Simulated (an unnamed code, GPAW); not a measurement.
# STM contrast on Ba(100) monolayer

Aim: Tersoff-Hamann images of Ba(100) monolayer at several biases.

Method: unnamed-code plane waves; slab in vacuum with a dipole correction, relaxation; PAW set soft_1, in the first sound run; inputs show where later runs differ, in GPAW 26.7.0 and the unnamed code.

**1. The structure**

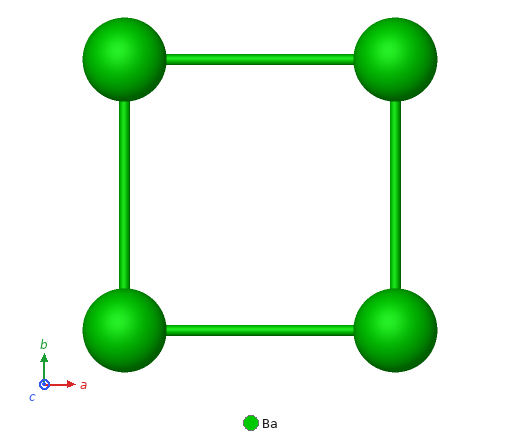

The starting structure, seen from above (barium green). 2×2×1 cells are drawn.

The cell holds 1 atom: 1 Ba. Cell: a = 5.020 Å, b = 5.020 Å, c = 18.000 Å, α = 90.0°, β = 90.0°, γ = 90.0°. Vacuum lies along c.

**2. Relaxation**

Forces are removed first; all later runs use this geometry.

Input file input.yaml:

```yaml
crystal:
  lattice:
    - [5.02, 0.0, 0.0]
    - [0.0, 5.02, 0.0]
    - [0.0, 0.0, 18.0]
  atoms:
    - { symbol: Ba, position: [0.5, 0.5, 0.5] }
kpoints:
  mp_grid: { grid: [6, 6, 1] }
hamiltonian:
  xc: pbe
  pseudopotentials: { kind: paw, paw: { folder: soft_1 } }
scf:
  occupations: { method: fermi_dirac, width: 0.1 }
efield:
  axis: 3
  dipole_correction: true
  ramp_width: 0.05
relax:
  f_tol: 0.02
  max_steps: 60
output:
  write_potential: true
  write_density: true
  volumetric_format: npy
```

Run with:

```
> dft run input.yaml --threads 4 --pin off --max-ram 8192MiB --backend cpu --events-out ev --progress --plain --runs-dir out
```

Numbers of over 12 decimals in the logs are rounded to 6 here.

The program printed:

```text
Engine: dft, aarch64-unknown-linux-gnu
Pseudopotentials: kind: paw
Pseudopotential: Ba, paw, valence charge 10, recommended cutoff 420 eV (normal), soft_1/Ba.paw
Functional definition: PBE
  parameter kappa = 0.804
  parameter beta = 0.066725
  exchange = pbe_x(kappa = kappa, mu = beta*pi^2/3)
  correlation = pbe_c(beta = beta)
Crystal: 1 atoms, lattice volume = 453.607 Å³
Basis set: ecut = 420 eV, 8905 PW (Γ), exchange–correlation on 72×72×250 points (8 copies of the dense FFT grid, shifted against one another)
Bands: 9, of which v1, the nominal top of the filled ones, is band 5 counted from 1 (4 counted from 0)
Symmetry: 8 space group operations
k-points: 10 of 36
Non-local potential: Ba, projectors of the file, l = 0: 3, l = 1: 2, l = 2: 2, l = 3: 2
PAW form: soft (Blöchl's): semilocal exchange-correlation on the pseudo side does not see the compensation charge
PAW one-centre angular grid: Ba, 194 points (default); XC on 64 Gauss nodes
Initial density: superposition of atomic densities (neutral atoms: chi_scale 0, normalization atom)
Initial wavefunctions: pseudopotential atomic-orbital guess
Functional: x = pbe(κ = 0.804, μ = 0.219515), c = pbe(β = 0.066725)
iter 1 solved again at ethr=3.08e-3 eV; its pass at ethr=3.10e-3 eV (dr2=3.08e-1 eV) is discarded
SCF iter   1: F=—  HF=-5948.675962 eV  |F-HF|=—  |Δ(HF+E_count)|=         —  Δρ=3.70e-3  dr2=3.38e-1  ethr=3.08e-3  p=-0.000 e·Å  D=-1.66e-15 V/Å  ΔV_dip=0.00 eV  dr2_dipole=2.05e-13  V_vac-E_F(+/−)=3.14/3.14 eV  ⟨swp⟩=1.0  Hψ=1088  notcnv=0
efield: sawtooth ramp at fractional position 0.9750 (placed from the atoms, in the widest stretch of the axis that holds none; the zero of the levels goes with the place), width 0.0500; the density the first Hamiltonian is built on has a dipole p = -0.000 e·Å; the dipole correction subtracts the counter field D = -1.66e-15 V/Å, which shifts the + side's vacuum level by +0.00 eV against the − side's; the planar-averaged density in the ramp window peaks in size at 5.7e-8 e/Å³
preconditioner: auto → LDOS  [metal: Δε(μ)=0.137 eV  Ē_g=1.561 eV  σ=0.100 eV  W_gap=0.33  n_scr=28 (ndim 8)  ℏωp=2.5 eV  f_vac=0.609  D(μ)=1.76/eV (n_scr^D=4)  β→1.0]
SCF iter   2: F=—  HF=-5948.602676 eV  |F-HF|=—  |Δ(HF+E_count)|=   7.33e-2  Δρ=9.74e-4  dr2=8.39e-3  ethr=3.08e-3  p=-0.000 e·Å  D=-2.73e-6 V/Å  ΔV_dip=0.00 eV  dr2_dipole=3.22e-10  V_vac-E_F(+/−)=2.41/2.41 eV  ⟨swp⟩=2.1  Hψ=130  notcnv=0
SCF iter   3: F=—  HF=-5948.608243 eV  |F-HF|=—  |Δ(HF+E_count)|=   5.57e-3  Δρ=3.36e-4  dr2=1.40e-3  ethr=8.39e-5  p=-0.000 e·Å  D=-1.55e-6 V/Å  ΔV_dip=0.00 eV  dr2_dipole=3.67e-11  V_vac-E_F(+/−)=2.38/2.38 eV  ⟨swp⟩=2.2  Hψ=139  notcnv=0
SCF iter   4: F=—  HF=-5948.608866 eV  |F-HF|=—  |Δ(HF+E_count)|=   6.23e-4  Δρ=1.13e-4  dr2=9.99e-5  ethr=1.40e-5  p=-0.000 e·Å  D=-1.36e-6 V/Å  ΔV_dip=0.00 eV  dr2_dipole=7.17e-11  V_vac-E_F(+/−)=2.36/2.36 eV  ⟨swp⟩=2.9  Hψ=180  notcnv=0
SCF iter   5: F=—  HF=-5948.608935 eV  |F-HF|=—  |Δ(HF+E_count)|=   6.89e-5  Δρ=2.60e-5  dr2=6.40e-6  ethr=9.99e-7  p=0.000 e·Å  D=2.86e-7 V/Å  ΔV_dip=-0.00 eV  dr2_dipole=4.66e-11  V_vac-E_F(+/−)=2.37/2.37 eV  ⟨swp⟩=3.0  Hψ=181  notcnv=0
SCF iter   6: F=—  HF=-5948.608938 eV  |F-HF|=—  |Δ(HF+E_count)|=   3.03e-6  Δρ=5.14e-6  dr2=2.84e-7  ethr=6.40e-8  p=-0.000 e·Å  D=-4.49e-7 V/Å  ΔV_dip=0.00 eV  dr2_dipole=2.75e-11  V_vac-E_F(+/−)=2.37/2.37 eV  ⟨swp⟩=2.4  Hψ=156  notcnv=0
SCF iter   7: F=-5948.608939 eV  HF=-5948.608938 eV  |F-HF|=1.45e-8  |Δ(HF+E_count)|=   5.47e-7  Δρ=1.09e-6  dr2=1.51e-8  ethr=1.00e-9  p=0.000 e·Å  D=4.75e-7 V/Å  ΔV_dip=-0.00 eV  dr2_dipole=4.13e-11  V_vac-E_F(+/−)=2.37/2.37 eV  ⟨swp⟩=9.6  Hψ=660  notcnv=0
SCF 1 converged in 7 iterations: F = -5948.608939 eV  dr2 = 1.51e-8
  Residual-converged pass: ⟨swp⟩=1.1  Hψ=131  notcnv=0  max |occ|·‖R‖ = 6.8e-9 eV (tolerance 1.0e-8 eV)  dr2=1.51e-8  dr2_onsite=9.96e-11  max |Δocc| = 2.1e-11
  greatest PAW one-centre occupation: 0.960 electrons in one spin orbital (limit 2), on the Ba atom at site 0 (counted from 0), in its partial waves of l = 0
relax step   1: F+E_penalty+E_count = -5948.60893851 eV  Δ(F+E_penalty+E_count) = +0.000e0 eV  max|allowed force component| = 0.000e0 eV/Å  Δτ_max = 0.0000 Å  (7 SCF iters, accepted)
NSCF: frozen V_eff on 10 k-points
the band table was solved once a step of the walk had ended and its energy, with any forces and stress, was formed, with the checks that follow a solve (972 applications of the Hamiltonian). They found nothing against the state; the energy, forces and stress were not computed again (output.eigenvalues in the input reference)
WARN: The output density's exchange-correlation potential varies sharply where the density is thin. Do not read a vacuum level from v_tot or v_xc, or from such a field of the output density. On a cell that repeats whose density bears no net charge and no dipole along the vacuum's axis use v_es (v_loc + v_h of the components); under efield.dipole_correction with no amplitude use v_es + v_field, which holds any externa [...]
SCF converged after 7 iterations
Free energy (F): -5948.608939 eV
Harris-Foulkes:  -5948.608938 eV  (|F-HF|=1.45e-8)
Internal energy: -5948.529662 eV  (E = F + TS)
E sigma→0 (E₀):  -5948.569300 eV
Entropy (-TS):   -0.079277 eV (-79.277 meV/atom)
Fermi energy:    -1.047938 eV
Dipole field:    D = -0.000005 V/Å  (p = -0.000013 e·Å, saw-weighted, corrected)
Work function:   Φ+ = 2.3686 eV   Φ− = 2.3685 eV
Levels:          The Fermi level and band energies are counted from a zero that moves with the ramp; work functions are not
--- Per-component energies (eV) ---
  E_band       = -165.792622
  E_kinetic    = 153.843671
  E_local      = -1322.231473  (includes V_loc(G=0)·N_el)
  E_nonlocal   = 92.835902
  E_hartree    = 536.941006
  E_xc         = -193.917692
  E_vxc        = -122.393091  (∫ρ·V_xc dr)
  E_paw        = -5195.151233  (= ΣΔE_a)
  E_vpaw       = -41.730735  (= ΣTr[D̂ρ^β])
  E_aug_tail   = -0.000002  (compensation charges beyond the density's cutoff)
  E_efield     = 0.000000  (sawtooth field / dipole correction)
  E_vefield    = 0.000000  (∫n·V_field dr)
  E_ewald      = -20.849841
  E_smearing   = -0.079277  (= −TS)
  E_closure    = -0.000000  (closes the sum)
  Σ components = -5948.608939   (vs F -5948.608939, Δ=0.00e0)
--- Forces (eV/Å), atoms counted from 1 ---
  atom   1  Ba     0.00000000     0.00000000     0.00000600
  max |Σ_I F_I| component: 6.00e-6 eV/Å
--- Band table (eV; the first three rows and the last of 10) ---
  k-point 0: bands = ["-31.4589", "-16.6919", "-16.4529", "-16.4529", "-2.8271", "-0.9103", "-0.6035", "-0.5743", "0.5440"]
  k-point 1: bands = ["-31.4583", "-16.6904", "-16.4696", "-16.4516", "-2.6111", "-0.8083", "-0.6317", "-0.4776", "0.4776"]
  k-point 2: bands = ["-31.4572", "-16.6875", "-16.5026", "-16.4489", "-2.0663", "-0.7521", "-0.6595", "-0.2874", "0.5047"]
  k-point 9: bands = ["-31.4542", "-16.6803", "-16.5123", "-16.5123", "-1.1798", "-0.4453", "-0.4453", "-0.1268", "0.6022"]
--- Relaxed structure (1 steps of the walk, 1 accepted, 0 SCFs on fresh bases) ---
  F+E_penalty+E_count = -5948.60893851 eV   max|allowed force component| = 0.000e0 eV/Å
  atoms:
    - { symbol: Ba, position: [0.5, 0.5, 0.5] }
```

The job ended after 2 s (4 threads of Arm Neoverse V2, shared host; peak memory 0.61 GiB; 7.1 s of CPU time).

The forces vanish from the start, and no atom moves.

This step gave:

```yaml
free_energy: -5948.6089 eV
smearing_term_ts: 0.07928 eV
gap_by_band_count: 0.1651 eV
symmetry_operations: 8
upper_work_function: 2.369 eV
lower_work_function: 2.369 eV
dipole_along_the_normal: -1.32e-5 e·Å
dipole_field: -5.27e-6 V/Å
vacuum_level_above: 1.321 eV
vacuum_level_below: 1.321 eV
```

The electrostatic potential energy of an electron (with the applied field's), less the Fermi level, planar mean by z:

```csv
z (Å),"electrostatic potential energy of an electron (with the applied field's), less the Fermi level, planar mean (eV)"
0,2.37
2,2.37
4,2.37
6,2.24
8,-0.869
10,-0.869
12,2.24
14,2.37
16,2.37
```

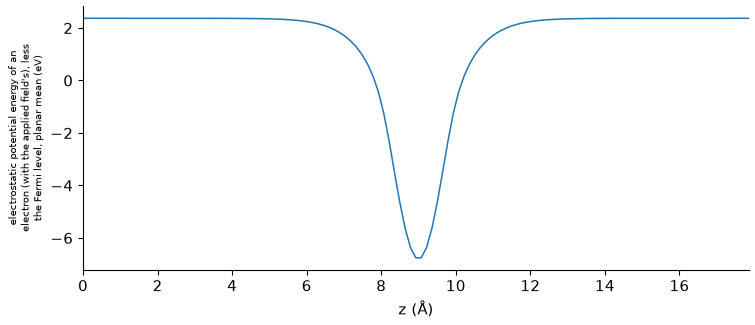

Electrostatic potential energy of an electron (with the applied field's), less the Fermi level, planar mean, plotted against z.

The valence density, planar mean by z:

```csv
z (Å),"valence density, planar mean (e/Å³)"
3,9.9e-6
4,6.4e-5
5,3.8e-4
6,0.00198
7,0.00849
8,0.0729
9,0.210
10,0.0729
11,0.00849
12,0.00198
13,3.8e-4
14,6.4e-5
15,9.9e-6
```

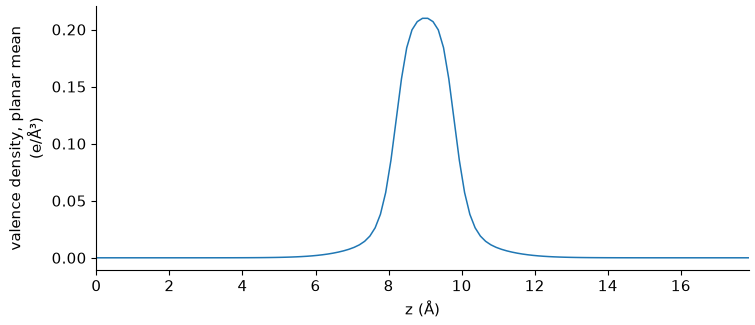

Valence density, planar mean against z.

**3. The slab's potential**

With the geometry fixed, the planar mean of the potential gives the vacuum level on each side.

This step: GPAW, PAW setups; slab in vacuum (GPAW 26.7.0).

Input file run.py:

```python
import json
import numpy as np
from ase import Atoms
from ase.dft.stm import STM
from gpaw import GPAW, PW

slab = Atoms(
    ['Ba'],
    positions=[
        [2.51000, 2.51000, 9.00000]],
    cell=[[5.02, 0.0, 0.0], [0.0, 5.02, 0.0], [0.0, 0.0, 18.0]],
    pbc=[True, True, False])

slab.calc = GPAW(mode=PW(400), xc='PBE', kpts={'size': (6, 6, 1), 'gamma': True},
                 occupations={'name': 'fermi-dirac', 'width': 0.1}, nbands='160%',
                 convergence={'density': 1e-05}, maxiter=200,
                 poissonsolver={'dipolelayer': 'xy'},
                 symmetry={'tolerance': 1e-3}, txt='slab.txt')
result = {}
energy = slab.get_potential_energy()
fermi = slab.calc.get_fermi_level()
v = slab.calc.get_electrostatic_potential().mean((0, 1)) - fermi
n = slab.calc.get_pseudo_density().mean((0, 1))
L = slab.cell[2, 2]
z = np.arange(len(v)) * L / len(v)
low, high = slab.positions[:, 2].min(), slab.positions[:, 2].max()
below, above = np.interp([low - 6.8, high + 6.8], z, v)
slopes = [np.interp(x, z, np.gradient(v, z)) for x in (low - 6.8, high + 6.8)]
eps = np.array([[slab.calc.get_eigenvalues(k, s) for k in range(len(slab.calc.get_ibz_k_points()))]
                for s in range(slab.calc.get_number_of_spins())]) - fermi
top, bottom = eps[eps < 0].max(), eps[eps > 0].min()
dipole = slab.get_dipole_moment()[2]
print(f'energy {energy:.4f} eV, Fermi level {fermi:.4f} eV, dipole {dipole:.5f} e A')
print(f'potential 6.8 A off the faces, from the Fermi level: lower {below:.4f} eV, upper {above:.4f} eV')
print(f'slope of the potential there: lower {slopes[0]:.5f}, upper {slopes[1]:.5f} eV/A')
print(f'nearest levels on the mesh: {top:.4f} and {bottom:.4f} eV')
print('magnetic moment', round(slab.get_magnetic_moment(), 3))
result.update(energy=energy, fermi=fermi, dipole=dipole, below=below, above=above, slopes=slopes, edges=[top, bottom],
              z=z.tolist(), v=v.tolist(), n=n.tolist(), positions=slab.positions.tolist(),
              forces=slab.get_forces(apply_constraint=False).tolist(), moments=slab.get_magnetic_moments().tolist())

# Images need the states of the whole zone, up to time reversal
slab.calc = slab.calc.fixed_density(symmetry={'point_group': False}, txt='states.txt', nbands='250%',
                                    convergence={'bands': 'CBM+1.8'})
stm = STM(slab)
result['stm'] = []
for bias in [-2.0, -1.0, 1.5]:
    height = high + 4.0
    current = stm.get_averaged_current(bias, height)
    x, y, h = stm.scan(bias, current)
    i, f = divmod(height / L * stm.ldos.shape[2], 1)
    I = abs((1 - f) * stm.ldos[:, :, int(i)] + f * stm.ldos[:, :, int(i) + 1])
    print(f'bias {bias} V: mean current at 4.0 A {current:.4e}, corrugation {np.ptp(h):.4f} A')
    result['stm'].append(dict(bias=bias, current=current, h=(h - high).tolist(), I=I.tolist()))
json.dump(result, open('result.json', 'w'))
```

Run with:

```
> OMP_NUM_THREADS=1 OPENBLAS_NUM_THREADS=1 python run.py
```

The program printed:

```text
energy -0.7396 eV, Fermi level -1.1644 eV, dipole 0.00000 e A
potential 6.8 A off the faces, from the Fermi level: lower 2.3710 eV, upper 2.3710 eV
slope of the potential there: lower -0.00022, upper 0.00022 eV/A
nearest levels on the mesh: -0.0274 and 0.1376 eV
magnetic moment 0.0
bias -2.0 V: mean current at 4.0 A 1.7636e-04, corrugation 0.3275 A
bias -1.0 V: mean current at 4.0 A 1.0600e-04, corrugation 0.3774 A
bias 1.5 V: mean current at 4.0 A 1.5350e-03, corrugation 0.7171 A
```

Numbers from this step:

* dipole along the normal: 2.75e-7 e·Å
* levels nearest the Fermi level on the mesh: -0.02741, 0.1376 eV from the Fermi level
* upper work function: 2.371 eV
* lower work function: 2.371 eV
* corrugation -2: 0.3275 Å
* corrugation -1: 0.3774 Å
* corrugation 1.5: 0.7171 Å

Table of electrostatic potential energy of an electron (without an applied field's), less the Fermi level, planar mean by z:

```csv
z (Å),"electrostatic potential energy of an electron (without an applied field's), less the Fermi level, planar mean (eV)"
0,2.37
1,2.37
2,2.37
3,2.37
4,2.37
5,2.35
6,2.25
7,1.72
8,-0.855
9,-12.6
10,-0.855
11,1.72
12,2.25
13,2.35
14,2.37
15,2.37
16,2.37
17,2.37
```

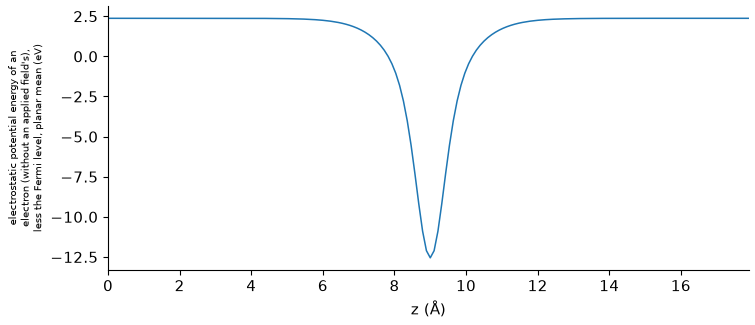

Electrostatic potential energy of an electron (without an applied field's), less the Fermi level, planar mean, plotted against z.

Table of pseudo valence density, planar mean by z:

```csv
z (Å),"pseudo valence density, planar mean (e/Å³)"
2,1.5e-6
4,6.4e-5
6,0.00198
8,0.0747
10,0.0747
12,0.00198
14,6.4e-5
16,1.5e-6
```

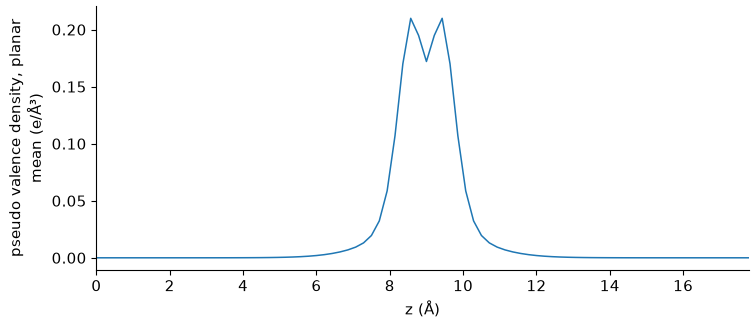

Pseudo valence density, planar mean, plotted against z.

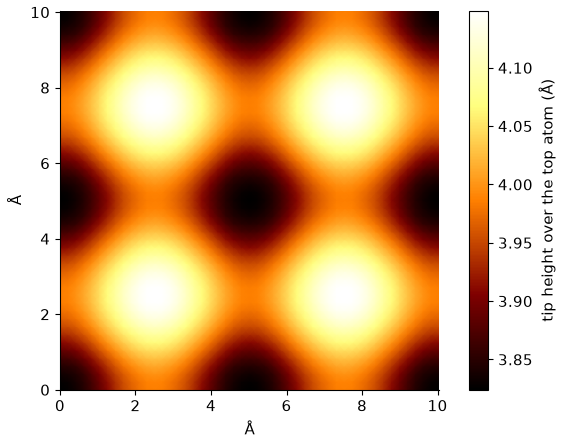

Tip height over the top atom over a1 and a2. Sample bias -2 V, constant current at the mean current 4.0 Å over the top atom. The cell is repeated, with its origin at the lower left corner.

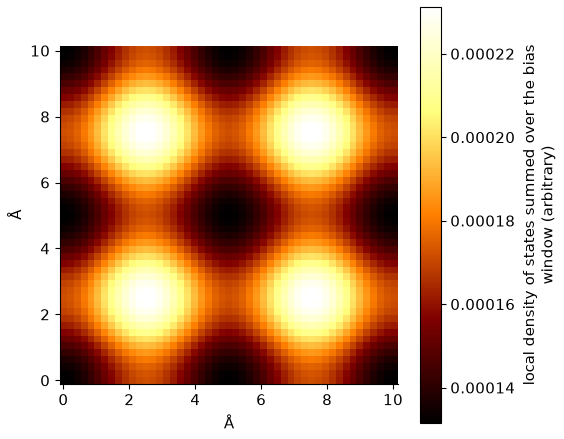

Local density of states summed over the bias window over a1 and a2. Sample bias -2 V, constant height 4.0 Å over the top atom. The cell is repeated, with its origin at the lower left corner.

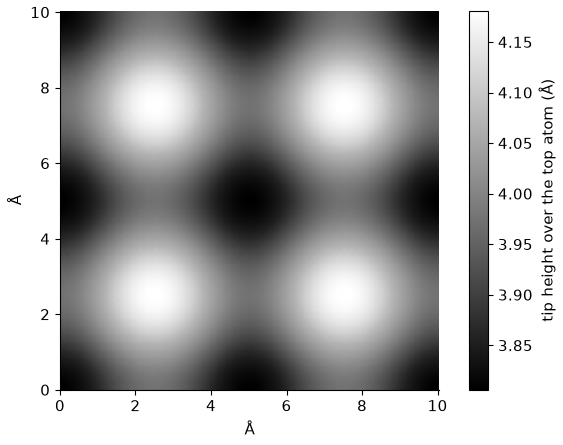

Tip height over the top atom over a1 and a2. Sample bias -1 V, constant current at the mean current 4.0 Å over the top atom. The cell is repeated, with its origin at the lower left corner.

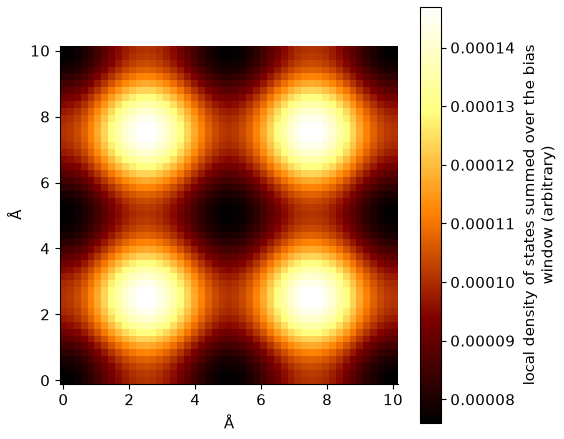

Local density of states summed over the bias window over a1 and a2. Sample bias -1 V, constant height 4.0 Å over the top atom. The cell is repeated, with its origin at the lower left corner.

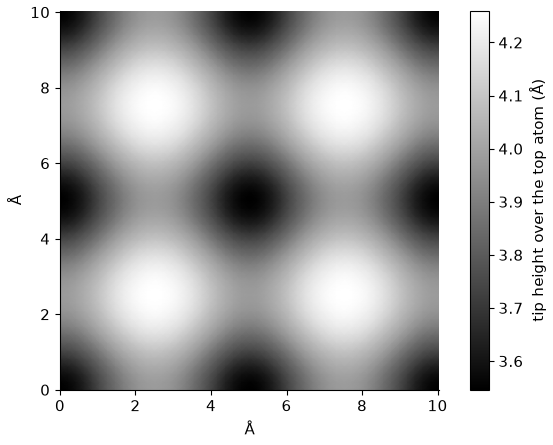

Tip height over the top atom over a1 and a2. Sample bias 1.5 V, constant current at the mean current 4.0 Å over the top atom. The cell is repeated, with its origin at the lower left corner.

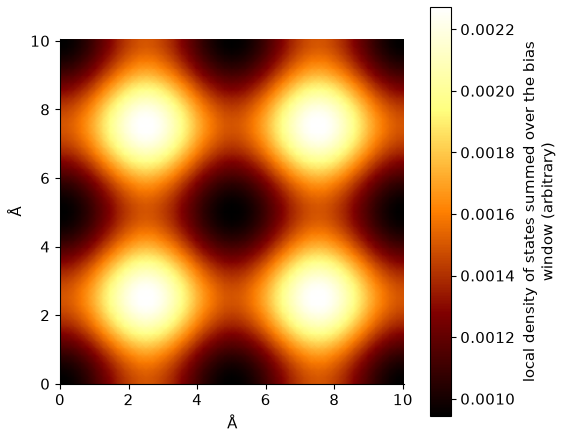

Local density of states summed over the bias window over a1 and a2. Sample bias 1.5 V, constant height 4.0 Å over the top atom. The cell is repeated, with its origin at the lower left corner.

The potential is flat to 2.2e-4 eV/Å where it is read, so the vacuum is wide enough. The geometry is the other program's minimum; here the largest force on a free atom is 0 eV/Å.

(Continued in part 2 of 2.)

[Logs are printed without paths, hosts, clocks, repeated set-up lines and the standing remarks that a program may print on its own settings, such as how far it seeks lower states.]

[Hosts, paths, dates, database ids (printed as entryN), source tags and the programs' standing remarks are cut or masked in the printed files.]
